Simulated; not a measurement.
# PtSe₂: zone-centre modes as displacements

A single layer of PtSe₂ with a hexagonal cell, 2.9 Å from its lowest to its highest nuclei, with a = 3.530 Å in the plane. Drawn is one of the zone-centre modes. The arrows give direction and relative size of each atom's displacement. Modes computed with LDA by linear response (a plane-wave cutoff of 420 eV and 18 × 18 × 1 k-points).

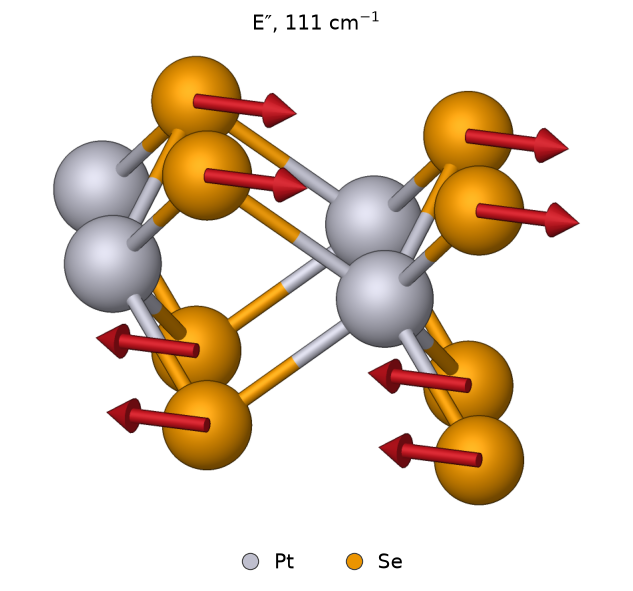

The E″ mode at 111 cm⁻¹ is twofold, so the motion can also point elsewhere; in it the Pt atom stays at rest and the Se atoms move.

Away from the zone centre this structure has imaginary frequencies with LDA, so it isn't stable at this level.

Run time: 3.3 min on 8 threads of Arm Neoverse N1, shared host (DFPT phonons, LDA, PtSe2, 3 atoms, k-mesh 18×18×1, cutoff 420 eV).
